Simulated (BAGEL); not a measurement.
**CHBrClF (bromochlorofluoromethane): HF/6-31G(d) (density fitting with qzvpp-jkfit, spherical functions)**

Aim: the energy change on altering one bond length of CHBrClF (bromochlorofluoromethane) at HF/6-31G* (density fitting with qzvpp-jkfit, spherical functions), from 2 runs. 

Program for the calculation: BAGEL 1.2.2.

8 further runs of the same task are left out: 6 that didn't finish, 2 set aside as unsound or not needed.

**1. The molecule**

CHBrClF: 5 atoms, total charge 0, spin state singlet. SMILES: `FC(Cl)Br`. The shape is that of a PBE0-D4/def2-TZVP optimisation.

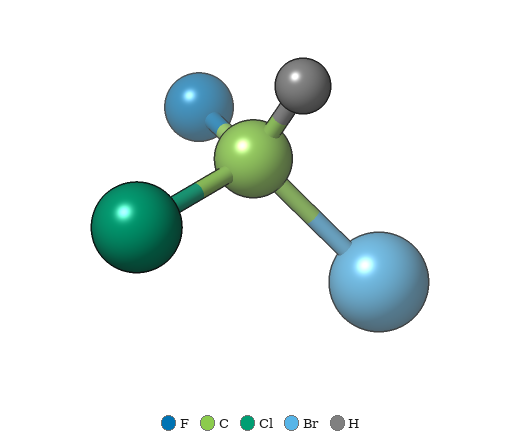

Viewed from a chosen angle; fluorine blue, carbon green, chlorine teal, bromine blue, hydrogen grey.

**2. A single-point energy at HF/6-31G(d) (density fitting with qzvpp-jkfit, spherical functions)**

The input, hf.json:

```json
{ "bagel": [

{
  "title": "molecule",
  "basis": "6-31gs.json",
  "df_basis": "qzvpp-jkfit",
  "angstrom": "true",
  "geometry": [
    { "atom": "F", "xyz": [      -0.468900,       0.166900,       1.292700 ] },
    { "atom": "C", "xyz": [       0.049600,       0.103800,       0.059700 ] },
    { "atom": "Cl", "xyz": [       1.396100,      -1.018300,       0.038800 ] },
    { "atom": "Br", "xyz": [      -1.333700,      -0.411000,      -1.190000 ] },
    { "atom": "H", "xyz": [       0.406800,       1.084900,      -0.242500 ] }
  ]
},

{
  "title": "hf"
},

{
  "title": "print",
  "file": "orbitals.molden",
  "orbitals": "true"
}

]}
```

The basis set 6-31G* is read from a file made from the Basis Set Exchange's data (not shown).

On the command line:

```sh
$ BAGEL_NUM_THREADS=1 BAGEL hf.json > hf.out
```

Output:

```text
* using 1 threads per process

  ===============================================================
  ===============================================================

  *** Geometry ***

  { "atom" : "F", "xyz" : [     -0.886093,      0.315395,      2.442849 ] },
  { "atom" : "C", "xyz" : [      0.093730,      0.196154,      0.112817 ] },
  { "atom" : "Cl", "xyz" : [      2.638247,     -1.924308,      0.073321 ] },
  { "atom" : "Br", "xyz" : [     -2.520328,     -0.776677,     -2.248774 ] },
  { "atom" : "H", "xyz" : [      0.768741,      2.050164,     -0.458259 ] },

  Number of auxiliary basis functions:      564

  Since a DF basis is specified, we compute 2- and 3-index integrals:
    o Being stored without compression. Storage requirement is 0.029 GB

  Number of basis functions:       80
  Number of electrons      :       68

    * METHOD: MOLECULE                             0.34

  *** RHF ***

  === Nuclear Repulsion ===
   323.0775094937

      * DIIS with orbital gradients will be used.

  === RHF iteration (6-31gs.json) ===
      0      -3169.30314277          0.01655876           0.13
      1      -3169.38545914          0.01168172           0.13
      2      -3169.44063130          0.00119063           0.13
      3      -3169.44226132          0.00028520           0.12
      4      -3169.44234818          0.00009876           0.13
      5      -3169.44236365          0.00003071           0.13
      6      -3169.44236488          0.00001016           0.13
      7      -3169.44236500          0.00000309           0.13
      8      -3169.44236502          0.00000126           0.13
      9      -3169.44236502          0.00000053           0.12
     10      -3169.44236502          0.00000017           0.12
     11      -3169.44236502          0.00000006           0.13
     12      -3169.44236502          0.00000002           0.13
     13      -3169.44236502          0.00000001           0.13
    * SCF iteration converged.

    * Permanent dipole moment:
           (   -0.218620,    -0.479314,     0.242446) a.u.

    * METHOD: HF                                   2.07

    * METHOD: PRINT                                0.01

  ===============================================================
```

Wall time 2.6 s (1 thread of Arm Neoverse V2, shared host); peak memory 0.14 GiB.

**3. The distorted shape at the same level**

The input, input.json:

```json
{ "bagel" : [

{
  "title" : "molecule",
  "basis" : "6-31gs.json",
  "df_basis" : "qzvpp-jkfit",
  "angstrom" : true,
  "geometry" : [
    { "atom" : "F", "xyz" : [      -0.576046,      -0.127391,       1.383348 ] },
    { "atom" : "C", "xyz" : [      -0.057546,      -0.190491,       0.150348 ] },
    { "atom" : "Cl", "xyz" : [       1.288954,      -1.312591,       0.129448 ] },
    { "atom" : "Br", "xyz" : [      -1.440846,      -0.705291,      -1.099352 ] },
    { "atom" : "H", "xyz" : [       0.406800,       1.084900,      -0.242500 ] }
  ]
},

{ "title" : "hf" },

{ "title" : "print", "file" : "orbitals.molden", "orbitals" : true }

]}
```

The basis set 6-31G* is read from a file made from the Basis Set Exchange's data (not shown).

On the command line:

```sh
$ BAGEL_NUM_THREADS=1 BAGEL input.json > input.out
```

Output:

```text
* using 1 threads per process

  ===============================================================
  ===============================================================

  *** Geometry ***

  { "atom" : "F", "xyz" : [     -1.088569,     -0.240734,      2.614149 ] },
  { "atom" : "C", "xyz" : [     -0.108746,     -0.359976,      0.284117 ] },
  { "atom" : "Cl", "xyz" : [      2.435770,     -2.480438,      0.244621 ] },
  { "atom" : "Br", "xyz" : [     -2.722804,     -1.332807,     -2.077474 ] },
  { "atom" : "H", "xyz" : [      0.768741,      2.050164,     -0.458259 ] },

  Number of auxiliary basis functions:      564

  Since a DF basis is specified, we compute 2- and 3-index integrals:
    o Being stored without compression. Storage requirement is 0.029 GB

  Number of basis functions:       80
  Number of electrons      :       68

    * METHOD: MOLECULE                             0.34

  *** RHF ***

  === Nuclear Repulsion ===
   321.1385149273

      * DIIS with orbital gradients will be used.

  === RHF iteration (6-31gs.json) ===
      0      -3169.24533470          0.01712172           0.13
      1      -3169.32901764          0.01270414           0.12
      2      -3169.39333551          0.00126138           0.12
      3      -3169.39534186          0.00039857           0.12
      4      -3169.39549191          0.00012146           0.12
      5      -3169.39551947          0.00004216           0.12
      6      -3169.39552200          0.00001553           0.12
      7      -3169.39552229          0.00000406           0.12
      8      -3169.39552233          0.00000174           0.12
      9      -3169.39552233          0.00000079           0.12
     10      -3169.39552233          0.00000024           0.12
     11      -3169.39552233          0.00000010           0.13
     12      -3169.39552233          0.00000004           0.13
     13      -3169.39552233          0.00000002           0.12
     14      -3169.39552233          0.00000001           0.12
    * SCF iteration converged.

    * Permanent dipole moment:
           (   -0.194701,    -0.407058,     0.252023) a.u.

    * METHOD: HF                                   2.13

    * METHOD: PRINT                                0.01

  ===============================================================
```

Wall time 2.7 s (1 thread of Arm Neoverse V2, shared host); peak memory 0.14 GiB.

**4. What came out**

At HF/6-31G* (density fitting with qzvpp-jkfit, spherical functions):

```
                                                         quantity           value
                                        first shape: total energy  -3169.44237 Eh
                                       first shape: dipole moment          1.47 D
                                         first shape: HOMO energy       -11.70 eV
                                         first shape: LUMO energy         2.96 eV
                                       first shape: HOMO–LUMO gap        14.66 eV
                                    distorted shape: total energy  -3169.39552 Eh
                                   distorted shape: dipole moment          1.31 D
                                     distorted shape: HOMO energy       -11.65 eV
                                     distorted shape: LUMO energy         2.60 eV
                                   distorted shape: HOMO–LUMO gap        14.25 eV
energy change with the C2–H5 bond stretched from 1.087 to 1.413 Å        1.275 eV
```

**Reading.** With the C2–H5 bond stretched from 1.087 to 1.413 Å the energy rises by 1.27 eV (29 kcal/mol). The first shape isn't relaxed at this level, so the change isn't measured from a minimum.
